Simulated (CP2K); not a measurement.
# C3H5F2N (SMILES N=C(CF)CF) at GFN1-xTB

Aim: the energy change on altering one bond length of C3H5F2N at GFN1-xTB, from 2 runs. 

The calculation is run with CP2K 2026.2.

1 further run of the same task is left out (it didn't finish).

## 1. Starting point

C3H5F2N has 11 atoms, charge 0, and is taken as a singlet. SMILES: `N=C(CF)CF`. Geometry: a rough force-field guess. This is one conformer, not always the lowest.

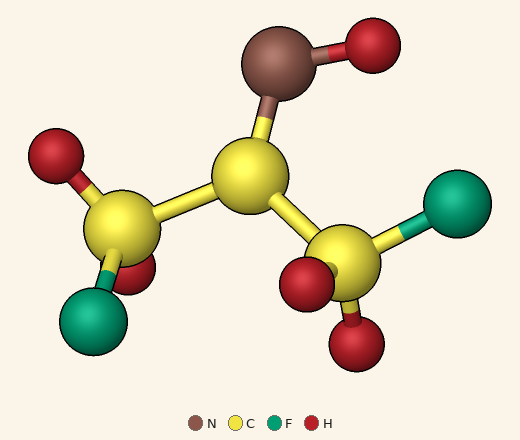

The structure, seen from a chosen angle (nitrogen brown, carbon yellow, fluorine teal, hydrogen red).

## 2. Energy and forces at GFN1-xTB

run.inp

```
&GLOBAL
 PROJECT run
 RUN_TYPE ENERGY_FORCE
 PRINT_LEVEL MEDIUM
&END GLOBAL

&FORCE_EVAL
 METHOD QUICKSTEP
 &DFT
  CHARGE 0
  MULTIPLICITY 1
  &QS
   METHOD XTB
   EPS_DEFAULT 1.0E-10
   &XTB
    GFN_TYPE 1
    CHECK_ATOMIC_CHARGES F
   &END XTB
  &END QS
  &POISSON
   PERIODIC NONE
   POISSON_SOLVER ANALYTIC
  &END POISSON
  &SCF
   SCF_GUESS ATOMIC
   EPS_SCF 1.0E-06
   MAX_SCF 50
   &OT ON
    MINIMIZER CG
    PRECONDITIONER FULL_ALL
   &END OT
   &OUTER_SCF
    EPS_SCF 1.0E-06
    MAX_SCF 8
   &END OUTER_SCF
  &END SCF
  &PRINT
   &MOMENTS
    PERIODIC F
    REFERENCE COM
    MAX_MOMENT 1
   &END MOMENTS
   &MO_CUBES
    NLUMO 5
    NHOMO -1
    WRITE_CUBE F
   &END MO_CUBES
   &HIRSHFELD OFF
   &END HIRSHFELD
  &END PRINT
 &END DFT
 &SUBSYS
  &CELL
   ABC [angstrom] 19.4 19.6 18.8
   PERIODIC NONE
  &END CELL
  &COORD
   UNIT bohr
   N     -1.4679393     1.5459849     2.3545988
   C     -0.5132496     0.2811912     0.5646502
   C     -1.9422605    -1.9029542    -0.6362708
   F     -0.0992106    -3.6632341    -1.4962851
   C      2.0892812     0.8934625    -0.4735654
   F      3.0341443     3.0554982     0.6770889
   H     -0.2715536     3.0534195     2.8627461
   H     -3.0541754    -2.7667480     0.7613707
   H     -2.9912475    -1.1910944    -2.1276426
   H      1.9838345     1.2458964    -2.4309437
   H      3.3561536    -0.6591365    -0.0170075
  &END COORD
  &TOPOLOGY
   &CENTER_COORDINATES
   &END CENTER_COORDINATES
  &END TOPOLOGY
 &END SUBSYS
 &PRINT
  &FORCES ON
  &END FORCES
 &END PRINT
&END FORCE_EVAL
```

Started as:

```bash
OMP_NUM_THREADS=1 cp2k.psmp -i run.inp -o run.out
```

The log of the run:

```text
CP2K| version string:                                       CP2K version 2026.2
[...]
 GLOBAL| Method name                                                        CP2K
[...]
 GLOBAL| Run type                                                   ENERGY_FORCE
[...]
                             - Atoms:                                         11
[...]
                             - Spherical basis functions:                     34
[...]
 Number of electrons:                                                         36
[...]
     1 OT CG       0.15E+00    0.0     0.10938639       -22.2935201285 -2.23E+01
[...]
    14 OT CG       0.14E+00    0.0     0.00000069       -22.4882023981 -1.42E-10
  *** SCF run converged in    14 steps ***
[...]
 TB_DIPOLE| Moment [Debye]         -1.03487831      -0.20527347      -0.95750741
 TB_DIPOLE| Derivative [a.u.]       0.00000000       0.00000000       0.00000000
[...]
 ENERGY| Total FORCE_EVAL ( QS ) energy [hartree]            -22.488202398139268
 FORCES| Atomic forces [hartree/bohr]
 FORCES|   Atom     x               y               z               |f|
 FORCES|      1  1.17773428E-02  8.82510639E-03 -5.47789795E-03   1.57033650E-02
 FORCES|      2  2.61920597E-04  8.42892966E-03  8.64031933E-03   1.20735486E-02
 FORCES|      3  6.59153380E-02 -2.13621373E-03  1.80076176E-02   6.83642412E-02
 FORCES|      4 -2.47571644E-02  1.90996626E-02  5.27273492E-03   3.17098728E-02
 FORCES|      5 -3.43371376E-03  2.48189606E-03  2.90516861E-02   2.93589963E-02
 FORCES|      6 -7.45205516E-03 -1.23769696E-02 -4.99447611E-03   1.52861798E-02
 FORCES|      7 -1.22148264E-02 -1.55706702E-02 -2.35582725E-03   1.99298187E-02
 FORCES|      8 -1.72263074E-02 -1.77837401E-02  1.72487140E-02   3.01749104E-02
 FORCES|      9 -2.08015939E-02  6.88119560E-03 -3.62224570E-02   4.23334803E-02
 FORCES|     10  2.36469520E-03  4.12759452E-03 -2.75697614E-02   2.79771436E-02
 FORCES|     11  5.56636456E-03 -1.97679121E-03 -1.60065215E-03   6.11998408E-03
 FORCES| Sum    -7.12103987E-16 -2.62376926E-16 -2.89915661E-16
 FORCES| Total atomic force                                       8.12394504E-16
[...]
```

Run time: 0.36 s. Hardware: 1 thread of Arm Neoverse V2, shared host.

## 3. The distorted shape

molecule.inp

```
&GLOBAL
  PROJECT_NAME molecule
  RUN_TYPE ENERGY_FORCE
  PRINT_LEVEL MEDIUM
&END GLOBAL
&FORCE_EVAL
  METHOD QS
  &DFT
    CHARGE 0
    MULTIPLICITY 1
    &QS
      METHOD XTB
      EPS_DEFAULT 1.0E-10
      &XTB
        GFN_TYPE 1
        CHECK_ATOMIC_CHARGES F
      &END XTB
    &END QS
    &POISSON
      PERIODIC NONE
      POISSON_SOLVER ANALYTIC
    &END POISSON
    &SCF
      SCF_GUESS ATOMIC
      EPS_SCF 1.0E-06
      MAX_SCF 50
      &OT ON
        MINIMIZER CG
        PRECONDITIONER FULL_ALL
      &END OT
      &OUTER_SCF
        EPS_SCF 1.0E-06
        MAX_SCF 8
      &END OUTER_SCF
    &END SCF
    &PRINT
      &MOMENTS
        PERIODIC F
        REFERENCE COM
        MAX_MOMENT 1
      &END MOMENTS
      &MO_CUBES
        NLUMO 5
        NHOMO -1
        WRITE_CUBE F
      &END MO_CUBES
      &HIRSHFELD OFF
      &END HIRSHFELD
    &END PRINT
  &END DFT
  &SUBSYS
    &CELL
      ABC [angstrom] 19.4 19.6 18.7
      PERIODIC NONE
    &END CELL
    &COORD
      UNIT bohr
      N     -1.4784877     1.5812416     2.1587853
      C     -0.5237981     0.3164479     0.3688367
      C     -1.9528090    -1.8676976    -0.8320842
      F     -0.1097591    -3.6279775    -1.6920986
      C      2.0787328     0.9287191    -0.6693788
      F      3.0235958     3.0907548     0.4812754
      H     -0.2821021     3.0886761     2.6669327
      H     -3.0647238    -2.7314914     0.5655572
      H     -3.0017959    -1.1558378    -2.3234561
      H      1.9838345     1.2458964    -2.4309437
      H      3.3456051    -0.6238799    -0.2128210
    &END COORD
    &TOPOLOGY
      &CENTER_COORDINATES
      &END CENTER_COORDINATES
    &END TOPOLOGY
  &END SUBSYS
  &PRINT
    &FORCES ON
    &END FORCES
  &END PRINT
&END FORCE_EVAL
```

Started as:

```bash
OMP_NUM_THREADS=1 cp2k.psmp molecule.inp > molecule.out
```

The log of the run:

```text
CP2K| version string:                                       CP2K version 2026.2
[...]
 GLOBAL| Method name                                                        CP2K
[...]
 GLOBAL| Run type                                                   ENERGY_FORCE
[...]
                             - Atoms:                                         11
[...]
                             - Spherical basis functions:                     34
[...]
 Number of electrons:                                                         36
[...]
     1 OT CG       0.15E+00    0.0     0.10932272       -22.2776237298 -2.23E+01
[...]
    14 OT CG       0.15E+00    0.0     0.00000074       -22.4722677156 -1.70E-10
  *** SCF run converged in    14 steps ***
[...]
 TB_DIPOLE| Moment [Debye]         -1.02968351      -0.21443453      -0.97637295
 TB_DIPOLE| Derivative [a.u.]       0.00000000       0.00000000       0.00000000
[...]
 ENERGY| Total FORCE_EVAL ( QS ) energy [hartree]            -22.472267715578333
 FORCES| Atomic forces [hartree/bohr]
 FORCES|   Atom     x               y               z               |f|
 FORCES|      1  1.12498097E-02  8.97876064E-03 -5.60308317E-03   1.54457406E-02
 FORCES|      2 -2.60475744E-04  7.77221560E-03  1.12069791E-02   1.36408051E-02
 FORCES|      3  6.58979846E-02 -2.04919818E-03  1.79357224E-02   6.83259375E-02
 FORCES|      4 -2.47082264E-02  1.91057026E-02  5.24751744E-03   3.16711345E-02
 FORCES|      5  2.39647358E-03 -1.89816266E-02  1.36273351E-01   1.37609853E-01
 FORCES|      6 -6.34110445E-03 -1.01403507E-02 -1.80648053E-03   1.20954408E-02
 FORCES|      7 -1.21133926E-02 -1.56946312E-02 -2.27197411E-03   1.99553901E-02
 FORCES|      8 -1.72128171E-02 -1.77658087E-02  1.72509987E-02   3.01579506E-02
 FORCES|      9 -2.08104049E-02  6.86823681E-03 -3.62269097E-02   4.23395160E-02
 FORCES|     10 -3.79163961E-03  2.47570081E-02 -1.43034186E-01   1.45210414E-01
 FORCES|     11  5.69379282E-03 -2.85030836E-03  1.02806406E-03   6.44984109E-03
 FORCES| Sum    -3.02709247E-16 -7.53303669E-16 -6.02816408E-17
 FORCES| Total atomic force                                       8.14084260E-16
[...]
```

Run time: 0.36 s. Hardware: 1 thread of Arm Neoverse V2, shared host.

## 4. Summary of results

Level: GFN1-xTB.

| quantity | value |
| --- | --- |
| first shape: total energy | -22.48820 Eh |
| first shape: dipole moment (from atomic charges alone) | 1.42 D |
| first shape: HOMO energy | -12.07 eV |
| first shape: dispersion energy | -8.44 kJ/mol |
| first shape: largest force on an atom | 3.515 eV/Å |
| distorted shape: total energy | -22.47227 Eh |
| distorted shape: dipole moment (from atomic charges alone) | 1.44 D |
| distorted shape: HOMO energy | -12.06 eV |
| distorted shape: dispersion energy | -8.45 kJ/mol |
| distorted shape: largest force on an atom | 7.467 eV/Å |
| energy change with the C5–H10 bond shortened from 1.054 to 0.949 Å | 0.434 eV |

In words: With the C5–H10 bond shortened from 1.054 to 0.949 Å the energy rises by 0.43 eV (41.8 kJ/mol). The first shape isn't relaxed at this level, so the change isn't measured from a minimum. The largest force (first shape) is 3.52 eV/Å: the shape isn't a stationary point for this species at this level. The dipole (first shape) comes from point charges on the atoms alone, without atomic dipoles, so it is partial. The dipole (distorted shape) comes from point charges on the atoms alone, without atomic dipoles, so it is partial.
